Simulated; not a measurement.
## Geometry relaxation of Ti (part 1 of 2)

System: Ti (2 atoms in the cell).
Method: DFT, r2SCAN, PAW with the program's default frozen-core files, scalar-relativistic, no spin polarisation.

The structure was built on a prototype by a generator; it need not be a known phase. It belongs to a series of runs on one base structure; here: bulk cell relaxed. Figures and captions count atoms from 1; the log counts them from 0 in places.

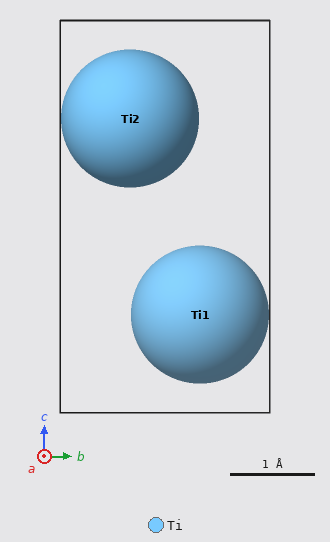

*The starting structure (spheres-only view of the cell of the calculation, along the a axis; atoms are numbered from 1 in the order of the input).*

### Key numbers

| quantity | value |
| --- | --- |
| outcome | converged |
| space group (tolerance 0.01 Å) | P6₃/mmc (194) |
| electrons treated | 24 |
| free energy | −5008.7471 eV |
| Fermi energy | 13.472 eV |
| pressure | 0.00 GPa |
| final volume | 34.61 Å³ |
| largest force (length of the vector) at the end | under 0.001 eV/Å |
| final cell | a = 2.936 Å, b = 2.936 Å, c = 4.638 Å, α = 90.00°, β = 90.00°, γ = 120.00° |
| hardware | 1 thread of Intel Xeon (Sapphire Rapids), 64 GiB of memory available, shared host |
| wall time | 46 s |
| peak memory | 0.55 GiB |

### The input
```yaml
crystal:
  lattice:
    - [2.9111776901, 0.0, 0.0]
    - [-1.4555888451, 2.5211538346, 0.0]
    - [0.0, 0.0, 4.716107858]
  atoms:
    - { symbol: Ti, position: [0.3333333333, 0.6666666667, 0.25] }
    - { symbol: Ti, position: [0.6666666667, 0.3333333333, 0.75] }
kpoints:
  mp_grid: { grid: [17, 17, 9] }
scf:
  occupations: { method: fermi_dirac, width: 0.05 }
hamiltonian:
  xc: r2scan
  pseudopotentials: { kind: paw }
output:
  forces: true
  stress: true
  write_density: true
  write_potential: true
  elf: true
  volumetric_format: npy
relax:
  f_tol: 0.005
  max_steps: 40
  cell: {}
```

Run as:
```bash
dft run input.yaml --threads 1 --pin off --max-ram 3584MiB --backend cpu --events-out ev --progress --plain --runs-dir out
```

### What the program printed
```
Engine: dft, x86_64-unknown-linux-gnu
Pseudopotentials: kind: paw
Pseudopotential: Ti, paw, valence charge 12, recommended cutoff 500 eV (meta_gga), Ti.paw
Functional definition: r2SCAN
  parameter k0 = 0.174
  parameter k1 = 0.065
  parameter a1 = 4.9479
  exchange = r2scan_x(k0 = k0, k1 = k1, a1 = a1)
  correlation = r2scan_c
Crystal: 2 atoms, lattice volume = 34.614 Å³
Basis set: ecut = 500 eV, 881 PW (Γ), exchange–correlation on 96×96×144 points (64 copies of the dense FFT grid, shifted against one another)
Bands: 16, of which v1, the nominal top of the filled ones, is band 12 counted from 1 (11 counted from 0)
Symmetry: 24 space group operations
Space group: P63/mmc (ITA 194), of the structure as read, at distance tolerance 3.3e-5 Å
k-points: 165 of 2601
Non-local potential: Ti, projectors of the file, l = 0: 3, l = 1: 2, l = 2: 3, l = 3: 1
PAW form: soft (Blöchl's): semilocal exchange-correlation on the pseudo side does not see the compensation charge
PAW frozen core: Ti, regenerated for the run's functional (the file was generated under x = pbe(κ = 0.804, μ = 0.2195149727645171), c = pbe(β = 0.06672455060314922))
PAW one-centre angular grid: Ti, 590 points (default); XC on 160 Gauss nodes
Initial density: superposition of atomic densities (neutral atoms: chi_scale 0, normalization atom), corrected by the library's trained network
Initial wavefunctions: pseudopotential atomic-orbital guess
Functional: x = r2scan, c = r2scan; τ floored in thin density (d = 2e-4 eV/Å³)
SCF iter   1: F=—  HF=-5008.695964 eV  |F-HF|=—  |Δ(HF+E_count)|=         —  Δρ=1.64e-2  dr2=8.18e-2  dr2_τ=1.59e-2  ethr=1.77e-3  ⟨swp⟩=4.2  Hψ=11047  notcnv=0
preconditioner: auto → none  [metal: Δε(μ)=0.008 eV  Ē_g=3.153 eV  σ=0.050 eV  W_gap=0.04  n_scr=8 (ndim 8)  ℏωp=17.9 eV  f_vac=0.000  D(μ)=1.61/eV (n_scr^D=22)  sad-step TF]
SCF iter   2: F=—  HF=-5008.740448 eV  |F-HF|=—  |Δ(HF+E_count)|=   4.45e-2  Δρ=5.85e-3  dr2=1.00e-2  dr2_τ=7.92e-4  ethr=3.41e-4  ⟨swp⟩=2.7  Hψ=6178  notcnv=0
SCF iter   3: F=—  HF=-5008.740920 eV  |F-HF|=—  |Δ(HF+E_count)|=   4.72e-4  Δρ=1.60e-3  dr2=3.71e-4  dr2_τ=1.00e-4  ethr=4.17e-5  ⟨swp⟩=3.0  Hψ=5118  notcnv=0
SCF iter   4: F=—  HF=-5008.741495 eV  |F-HF|=—  |Δ(HF+E_count)|=   5.75e-4  Δρ=3.47e-4  dr2=1.71e-5  dr2_τ=1.98e-6  ethr=1.55e-6  ⟨swp⟩=2.1  Hψ=4839  notcnv=0
SCF iter   5: F=—  HF=-5008.741524 eV  |F-HF|=—  |Δ(HF+E_count)|=   2.92e-5  Δρ=1.74e-5  dr2=5.06e-8  dr2_τ=5.68e-9  ethr=7.12e-8  ⟨swp⟩=2.1  Hψ=4300  notcnv=0
SCF iter   6: F=-5008.741524 eV  HF=-5008.741524 eV  |F-HF|=1.68e-9  |Δ(HF+E_count)|=   3.09e-8  Δρ=3.52e-6  dr2=3.08e-9  dr2_τ=1.57e-10  ethr=2.11e-10  ⟨swp⟩=4.2  Hψ=13782  notcnv=0
SCF 1 converged in 6 iterations: F = -5008.741524 eV  dr2 = 3.08e-9
  greatest PAW one-centre occupation: 1.000 electrons in one spin orbital (limit 2), on the Ti atom at site 1 (counted from 0), in its partial waves of l = 1
relax step   1: F+E_penalty+E_count = -5008.74152435 eV  Δ(F+E_penalty+E_count) = +0.000e0 eV  max|allowed force component| = 1.295e-16 eV/Å  Δτ_max = 0.0000 Å  P = +0.025 GPa  Ω = 34.614 Å³  (6 SCF iters, dr2 threshold 1.00e-7 eV, accepted)
Crystal: 2 atoms, lattice volume = 34.645 Å³
Initial density: handed on by an earlier stage of this run
Initial wavefunctions: those handed on with the density
iter 1 solved again at ethr=3.44e-6 eV; its pass at ethr=3.10e-3 eV (dr2=8.25e-4 eV) is discarded
SCF iter   1: F=—  HF=-5008.732269 eV  |F-HF|=—  |Δ(HF+E_count)|=         —  Δρ=1.80e-3  dr2=8.54e-4  dr2_τ=9.68e-3  ethr=3.44e-6  ⟨swp⟩=1.5  Hψ=18975  notcnv=0
preconditioner: auto → none  [metal: Δε(μ)=0.012 eV  Ē_g=3.068 eV  σ=0.050 eV  W_gap=0.06  n_scr=8 (ndim 8)  ℏωp=17.8 eV  f_vac=0.000  D(μ)=1.61/eV (n_scr^D=22)]
SCF iter   2: F=—  HF=-5008.746899 eV  |F-HF|=—  |Δ(HF+E_count)|=   1.46e-2  Δρ=8.84e-4  dr2=1.70e-4  dr2_τ=3.77e-5  ethr=3.44e-6  ⟨swp⟩=2.0  Hψ=5139  notcnv=0
SCF iter   3: F=—  HF=-5008.746904 eV  |F-HF|=—  |Δ(HF+E_count)|=   5.29e-6  Δρ=5.37e-4  dr2=5.14e-5  dr2_τ=4.02e-6  ethr=7.10e-7  ⟨swp⟩=1.0  Hψ=2640  notcnv=0
SCF iter   4: F=—  HF=-5008.746932 eV  |F-HF|=—  |Δ(HF+E_count)|=   2.84e-5  Δρ=1.20e-4  dr2=3.57e-6  dr2_τ=2.85e-7  ethr=2.14e-7  ⟨swp⟩=2.7  Hψ=4620  notcnv=0
SCF iter   5: F=—  HF=-5008.746932 eV  |F-HF|=—  |Δ(HF+E_count)|=   3.90e-7  Δρ=6.67e-5  dr2=1.37e-6  dr2_τ=5.39e-8  ethr=1.49e-8  ⟨swp⟩=2.1  Hψ=4246  notcnv=0
SCF iter   6: F=-5008.746932 eV  HF=-5008.746932 eV  |F-HF|=1.05e-8  |Δ(HF+E_count)|=   1.71e-7  Δρ=2.27e-5  dr2=1.73e-7  dr2_τ=3.42e-9  ethr=8.33e-10  ⟨swp⟩=5.0  Hψ=14727  notcnv=0
SCF 2 converged in 6 iterations: F = -5008.746932 eV  dr2 = 1.73e-7
relax step   2: F+E_penalty+E_count = -5008.74693169 eV  Δ(F+E_penalty+E_count) = -5.407e-3 eV  max|allowed force component| = 4.441e-16 eV/Å  Δτ_max = 0.0000 Å  P = -0.110 GPa  Ω = 34.645 Å³  energy of the carried Pulay correction = -1.080e-5 eV  (6 SCF iters, dr2 threshold 2.00e-7 eV, accepted)
Crystal: 2 atoms, lattice volume = 34.594 Å³
iter 1 solved again at ethr=2.76e-8 eV; its pass at ethr=3.10e-3 eV (dr2=6.63e-6 eV) is discarded
SCF iter   1: F=—  HF=-5008.746782 eV  |F-HF|=—  |Δ(HF+E_count)|=         —  Δρ=2.23e-4  dr2=1.23e-5  dr2_τ=1.96e-4  ethr=2.76e-8  ⟨swp⟩=3.2  Hψ=18657  notcnv=0
preconditioner: auto → none  [metal: Δε(μ)=0.015 eV  Ē_g=3.071 eV  σ=0.050 eV  W_gap=0.07  n_scr=8 (ndim 8)  ℏωp=17.9 eV  f_vac=0.000  D(μ)=1.62/eV (n_scr^D=22)]
SCF iter   2: F=—  HF=-5008.747104 eV  |F-HF|=—  |Δ(HF+E_count)|=   3.22e-4  Δρ=1.37e-4  dr2=4.46e-6  dr2_τ=6.44e-7  ethr=2.76e-8  ⟨swp⟩=2.0  Hψ=4725  notcnv=0
SCF iter   3: F=—  HF=-5008.747104 eV  |F-HF|=—  |Δ(HF+E_count)|=   3.60e-8  Δρ=8.70e-5  dr2=1.53e-6  dr2_τ=9.21e-8  ethr=1.86e-8  ⟨swp⟩=1.0  Hψ=2640  notcnv=0
SCF iter   4: F=—  HF=-5008.747105 eV  |F-HF|=—  |Δ(HF+E_count)|=   8.02e-7  Δρ=3.38e-5  dr2=3.54e-7  dr2_τ=2.52e-8  ethr=6.36e-9  ⟨swp⟩=2.0  Hψ=4533  notcnv=0
SCF iter   5: F=-5008.747105 eV  HF=-5008.747105 eV  |F-HF|=2.20e-8  |Δ(HF+E_count)|=   8.25e-8  Δρ=1.63e-5  dr2=8.02e-8  dr2_τ=2.57e-9  ethr=7.51e-10  ⟨swp⟩=6.8  Hψ=13453  notcnv=0
SCF 3 converged in 5 iterations: F = -5008.747105 eV  dr2 = 8.02e-8
relax step   3: F+E_penalty+E_count = -5008.74710476 eV  Δ(F+E_penalty+E_count) = -1.731e-4 eV  max|allowed force component| = 1.388e-16 eV/Å  Δτ_max = 0.0000 Å  P = +0.068 GPa  Ω = 34.594 Å³  energy of the carried Pulay correction = +1.718e-5 eV  (5 SCF iters, dr2 threshold 1.80e-7 eV, accepted)
Crystal: 2 atoms, lattice volume = 34.624 Å³
iter 1 solved again at ethr=1.58e-9 eV; its pass at ethr=3.10e-3 eV (dr2=3.80e-7 eV) is discarded
SCF iter   1: F=—  HF=-5008.747066 eV  |F-HF|=—  |Δ(HF+E_count)|=         —  Δρ=4.58e-5  dr2=6.21e-7  dr2_τ=1.31e-5  ethr=1.58e-9  ⟨swp⟩=2.1  Hψ=17655  notcnv=0
preconditioner: auto → none  [metal: Δε(μ)=0.011 eV  Ē_g=3.068 eV  σ=0.050 eV  W_gap=0.05  n_scr=8 (ndim 8)  ℏωp=17.8 eV  f_vac=0.000  D(μ)=1.62/eV (n_scr^D=22)]
SCF iter   2: F=—  HF=-5008.747091 eV  |F-HF|=—  |Δ(HF+E_count)|=   2.52e-5  Δρ=2.60e-5  dr2=1.22e-7  dr2_τ=1.93e-8  ethr=1.58e-9  ⟨swp⟩=2.0  Hψ=4734  notcnv=0
SCF iter   3: F=—  HF=-5008.747091 eV  |F-HF|=—  |Δ(HF+E_count)|=   1.89e-8  Δρ=1.27e-5  dr2=2.74e-8  dr2_τ=2.64e-9  ethr=5.07e-10  ⟨swp⟩=2.6  Hψ=4050  notcnv=0
SCF iter   4: F=-5008.747091 eV  HF=-5008.747091 eV  |F-HF|=3.76e-9  |Δ(HF+E_count)|=   3.72e-8  Δρ=4.37e-6  dr2=6.35e-9  dr2_τ=5.20e-10  ethr=7.53e-11  ⟨swp⟩=6.1  Hψ=12160  notcnv=0
SCF 4 converged in 4 iterations: F = -5008.747091 eV  dr2 = 6.35e-9
relax step   4: F+E_penalty+E_count = -5008.74709105 eV  Δ(F+E_penalty+E_count) = +1.371e-5 eV  max|allowed force component| = 2.220e-16 eV/Å  Δτ_max = 0.0000 Å  P = -0.033 GPa  Ω = 34.624 Å³  energy of the carried Pulay correction = +7.792e-8 eV  (4 SCF iters, dr2 threshold 1.81e-8 eV, accepted)
Initial wavefunctions: pseudopotential atomic-orbital guess (no wavefunctions were taken with the density)
iter 1 solved again at ethr=9.62e-10 eV; its pass at ethr=3.10e-3 eV (dr2=2.31e-7 eV) is discarded
SCF iter   1: F=—  HF=-5008.747102 eV  |F-HF|=—  |Δ(HF+E_count)|=         —  Δρ=8.87e-5  dr2=1.26e-7  dr2_τ=8.98e-7  ethr=9.62e-10  ⟨swp⟩=3.0  Hψ=18809  notcnv=0
preconditioner: auto → none  [metal: Δε(μ)=0.009 eV  Ē_g=3.069 eV  σ=0.050 eV  W_gap=0.04  n_scr=8 (ndim 8)  ℏωp=17.8 eV  f_vac=0.000  D(μ)=1.62/eV (n_scr^D=22)]
SCF iter   2: F=—  HF=-5008.747105 eV  |F-HF|=—  |Δ(HF+E_count)|=   3.28e-6  Δρ=4.36e-5  dr2=2.85e-8  dr2_τ=1.52e-7  ethr=5.26e-10  ⟨swp⟩=2.5  Hψ=4322  notcnv=0
SCF iter   3: F=—  HF=-5008.747106 eV  |F-HF|=—  |Δ(HF+E_count)|=   1.20e-6  Δρ=6.03e-6  dr2=1.34e-9  dr2_τ=2.97e-9  ethr=1.19e-10  ⟨swp⟩=2.0  Hψ=4243  notcnv=0
SCF iter   4: F=—  HF=-5008.747106 eV  |F-HF|=—  |Δ(HF+E_count)|=   2.07e-8  Δρ=1.15e-6  dr2=2.76e-10  dr2_τ=6.01e-11  ethr=5.60e-12  ⟨swp⟩=2.1  Hψ=4298  notcnv=0
SCF iter   5: F=—  HF=-5008.747106 eV  |F-HF|=—  |Δ(HF+E_count)|=  3.73e-10  Δρ=5.04e-7  dr2=4.39e-11  dr2_τ=7.02e-12  ethr=1.15e-12  ⟨swp⟩=2.1  Hψ=4181  notcnv=0
SCF iter   6: F=-5008.747106 eV  HF=-5008.747106 eV  |F-HF|=9.09e-13  |Δ(HF+E_count)|=  3.82e-11  Δρ=1.96e-7  dr2=6.68e-12  dr2_τ=9.35e-13  ethr=1.00e-12  ⟨swp⟩=4.7  Hψ=9547  notcnv=0
SCF 5 converged in 6 iterations: F = -5008.747106 eV  dr2 = 6.68e-12
relax step   5: F+E_penalty+E_count = -5008.74710632 eV  Δ(F+E_penalty+E_count) = -1.527e-5 eV  max|allowed force component| = 2.035e-16 eV/Å  Δτ_max = 0.0000 Å  P = -0.033 GPa  Ω = 34.624 Å³  stress off target by 5.32e-2 GPa  SCF on the basis re-selected at this cell (its energy is not comparable with the rows above)  (6 SCF iters)
basis re-selected at this cell: Δ(F+E_penalty+E_count) = -1.527e-5 eV, ΔP = -0.001 GPa vs the last step (what re-selecting the basis moved, of the pressure what is left beyond the Pulay correction that the steps carried, after the strain that the cell walked since its last selection, with what the two solves' SCF thresholds leave and, on support functions, any second-order correction that the steps lacked; it is no measure of the basis error at this ecutwfc). This SCF's stress stands 5.32e-2 GPa from its target on what of the cell is left free (relax.cell.stress_tol is 5.00e-2 GPa) and its largest allowed force component is 2.04e-16 eV/Å (relax.f_tol is 5.00e-3 eV/Å): not within both, so this SCF does not close the relaxation
iter 1 solved again at ethr=1.54e-10 eV; its pass at ethr=3.10e-3 eV (dr2=3.69e-8 eV) is discarded
SCF iter   1: F=—  HF=-5008.747110 eV  |F-HF|=—  |Δ(HF+E_count)|=         —  Δρ=1.69e-5  dr2=7.40e-8  dr2_τ=1.88e-6  ethr=1.54e-10  ⟨swp⟩=3.2  Hψ=18532  notcnv=0
preconditioner: auto → none  [metal: Δε(μ)=0.009 eV  Ē_g=3.070 eV  σ=0.050 eV  W_gap=0.05  n_scr=8 (ndim 8)  ℏωp=17.9 eV  f_vac=0.000  D(μ)=1.62/eV (n_scr^D=22)]
SCF iter   2: F=—  HF=-5008.747113 eV  |F-HF|=—  |Δ(HF+E_count)|=   3.51e-6  Δρ=1.11e-5  dr2=2.71e-8  dr2_τ=3.56e-9  ethr=1.54e-10  ⟨swp⟩=2.1  Hψ=4768  notcnv=0
SCF iter   3: F=—  HF=-5008.747113 eV  |F-HF|=—  |Δ(HF+E_count)|=  4.97e-10  Δρ=6.41e-6  dr2=8.53e-9  dr2_τ=4.66e-10  ethr=1.13e-10  ⟨swp⟩=1.9  Hψ=3118  notcnv=0
SCF iter   4: F=-5008.747113 eV  HF=-5008.747113 eV  |F-HF|=1.17e-9  |Δ(HF+E_count)|=   5.88e-9  Δρ=2.61e-6  dr2=2.31e-9  dr2_τ=1.53e-10  ethr=2.95e-11  ⟨swp⟩=5.9  Hψ=11941  notcnv=0
SCF 6 converged in 4 iterations: F = -5008.747113 eV  dr2 = 2.31e-9
relax step   6: F+E_penalty+E_count = -5008.74711344 eV  Δ(F+E_penalty+E_count) = -7.126e-6 eV  max|allowed force component| = 5.956e-17 eV/Å  Δτ_max = 0.0000 Å  P = -0.000 GPa  Ω = 34.614 Å³  energy of the carried Pulay correction = +5.547e-6 eV  (4 SCF iters, dr2 threshold 7.08e-9 eV, accepted)
iter 1 solved again at ethr=3.76e-10 eV; its pass at ethr=3.10e-3 eV (dr2=9.02e-8 eV) is discarded
SCF iter   1: F=—  HF=-5008.747108 eV  |F-HF|=—  |Δ(HF+E_count)|=         —  Δρ=2.72e-6  dr2=2.28e-9  dr2_τ=3.80e-10  ethr=3.76e-10  ⟨swp⟩=3.1  Hψ=19067  notcnv=0
SCF iter   2: F=—  HF=-5008.747108 eV  |F-HF|=—  |Δ(HF+E_count)|=  3.32e-10  Δρ=1.02e-6  dr2=2.32e-10  dr2_τ=5.58e-11  ethr=9.52e-12  ⟨swp⟩=3.0  Hψ=5040  notcnv=0
SCF iter   3: F=—  HF=-5008.747108 eV  |F-HF|=—  |Δ(HF+E_count)|=  6.37e-12  Δρ=4.20e-7  dr2=3.45e-11  dr2_τ=7.87e-12  ethr=1.00e-12  ⟨swp⟩=3.0  Hψ=4864  notcnv=0
SCF iter   4: F=-5008.747108 eV  HF=-5008.747108 eV  |F-HF|=3.64e-12  |Δ(HF+E_count)|=  1.36e-11  Δρ=1.02e-7  dr2=9.22e-13  dr2_τ=4.08e-13  ethr=1.00e-12  ⟨swp⟩=4.0  Hψ=9330  notcnv=0
SCF 7 converged in 4 iterations: F = -5008.747108 eV  dr2 = 9.22e-13
relax step   7: F+E_penalty+E_count = -5008.74710800 eV  Δ(F+E_penalty+E_count) = +5.438e-6 eV  max|allowed force component| = 5.956e-17 eV/Å  Δτ_max = 0.0000 Å  P = -0.000 GPa  Ω = 34.614 Å³  stress off target by 1.78e-3 GPa  SCF on the basis re-selected at this cell (its energy is not comparable with the rows above)  (4 SCF iters)
```

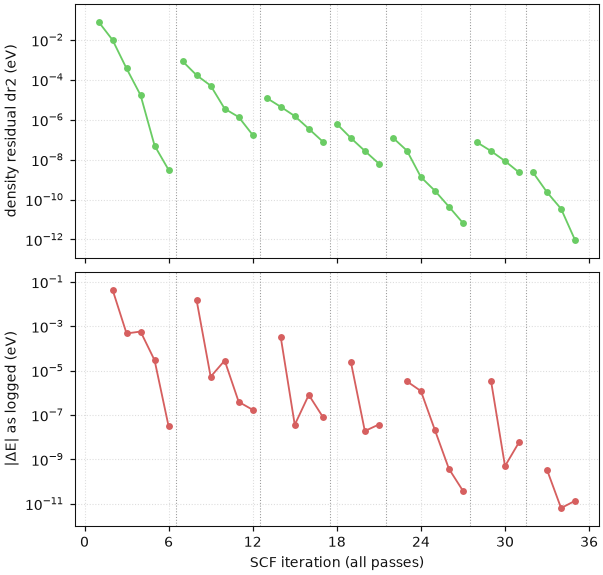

*Convergence of the self-consistent field: density residual dr2 and size of the energy change against the SCF iteration. The dotted lines part the SCF passes of the relaxation: geometry steps, rejected trials and re-solves on a re-selected basis.*

The 7 passes take 4 to 6 iterations each, 35 in all.

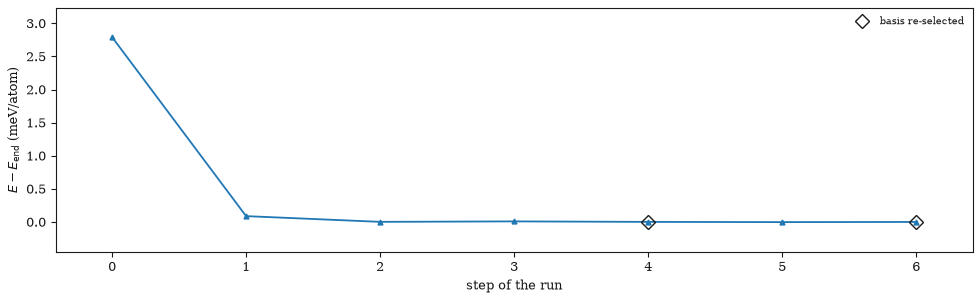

*Progress of the relaxation, step by step (the first geometry is step 0 here and step 1 in the log).*
